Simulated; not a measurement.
## Two runs on CNiO$_{2}$

System: CNiO$_{2}$.
Method of the first run: RKS PBE0-D4/def2-TZVPPD.

The geometry comes from this level: PBE0-D4/def2-TZVPPD. Text and figures count atoms from 1; the logs count them from 0 in places.

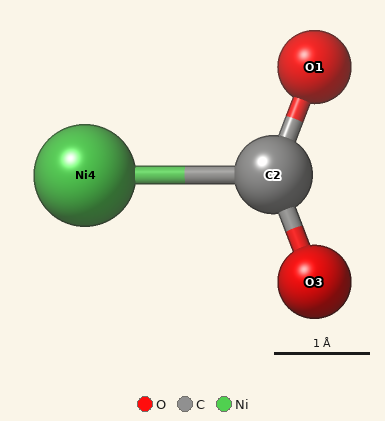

Figure 1. The input geometry (ball-and-stick view, seen on its broad side; atoms are numbered from 1 in the order of the input). Sticks mark near contacts. Bond lengths as drawn: C–Ni 1.98 Å and C–O 1.22 Å.

Input, the first run:
```yaml
crystal:
  periodic: [false, false, false]
  atoms:
    - { symbol: O, position_ang: [-1.45898609, -0.76993413, 0.33996694] }
    - { symbol: C, position_ang: [-0.93055331, 0.19895586, -0.18069747] }
    - { symbol: O, position_ang: [-1.26372822, 1.20573923, -0.78440058] }
    - { symbol: Ni, position_ang: [1.04313762, 0.11211904, 0.00954111] }
basis:
  gaussian: { orbitals: def2-TZVPPD.json }
hamiltonian:
  xc: pbe0
  dispersion: d4
```

Launched with:
```bash
dft run input.yaml --threads 4 --pin off --max-ram 10240MiB --backend cpu --events-out ev --progress --plain --runs-dir out
```

Hardware: 4 threads of Intel Xeon @ 2.50GHz (Skylake/Cascade Lake), 189 GiB of memory available, shared host.

Output (the first run):
```
Engine: dft, x86_64-unknown-linux-gnu
Functional definition: PBE0
  parameter a = 0.25
  parameter kappa = 0.804
  parameter beta = 0.06672455060314922
  exchange = (1 - a)*pbe_x(kappa = kappa, mu = beta*pi^2/3) + a*exact_x
  correlation = pbe_c(beta = beta)
1113 factors; their error is unknown
mean field evaluation 1: about -46150.8358 eV, gradient 1.1e2 eV
mean field evaluation 2: about -45477.7776 eV, gradient 4.8e2 eV
mean field evaluation 4: about -46147.5371 eV, gradient 1.2e2 eV
mean field evaluation 8: about -46163.0936 eV, gradient 3.9e-1 eV
mean field evaluation 16: about -46161.3283 eV, gradient 2.0e1 eV
mean field -46163.22169555 eV, -1696.4671067559 hartree, gradient 1.5e-5 eV, S^2 0.000000; 2 other end points of the search recorded, 0 dependent functions left out
reference -46163.22173491 eV, -1696.4671082024 hartree; 25, 25 occupied and 159, 159 virtual orbitals, 1113 factors
Total energy: -46163.29895143 eV, -1696.4699458572 hartree
```

The input of the second run differs as follows (lines with − go, lines with + come):
```diff
-  xc: pbe0
+  xc: { name: B3LYP }
```

What does this change do to the results?

The total energies belong to different methods, so their difference says nothing on which is more stable or more accurate. The functional changes from PBE0 to B3LYP. On the same kind of shared host the second run took about 1.5 times as long.

Output (the second run):
```
Engine: dft, x86_64-unknown-linux-gnu
Functional definition: B3LYP
  parameter a0 = 0.2
  parameter ax = 0.72
  parameter ac = 0.81
  exchange = (1 - a0 - ax)*slater_x + ax*b88_x + a0*exact_x
  correlation = (1 - ac)*vwn_rpa_c + ac*lyp_c
1070 factors; their error is unknown
mean field evaluation 1: about -46164.3171 eV, gradient 1.1e2 eV
mean field evaluation 2: about -45513.8856 eV, gradient 4.8e2 eV
mean field evaluation 4: about -46161.6367 eV, gradient 1.1e2 eV
mean field evaluation 8: about -46176.5973 eV, gradient 3.9e-1 eV
mean field evaluation 16: about -46174.7294 eV, gradient 2.1e1 eV
mean field -46176.69556528 eV, -1696.9622623357 hartree, gradient 2.6e-5 eV, S^2 0.000000; 3 other end points of the search recorded, 0 dependent functions left out
reference -46176.69581141 eV, -1696.9622713807 hartree; 25, 25 occupied and 159, 159 virtual orbitals, 1070 factors
Total energy: -46176.85025729 eV, -1696.9679471620 hartree
```

The two runs side by side:

| quantity | the first run | the second run |
| --- | --- | --- |
| outcome | converged | converged |
| total energy (hartree) | −1696.469946 | −1696.967947 |
| basis functions | 184 | 184 |
| wall time (shared host) | 7.9 s | 12 s |
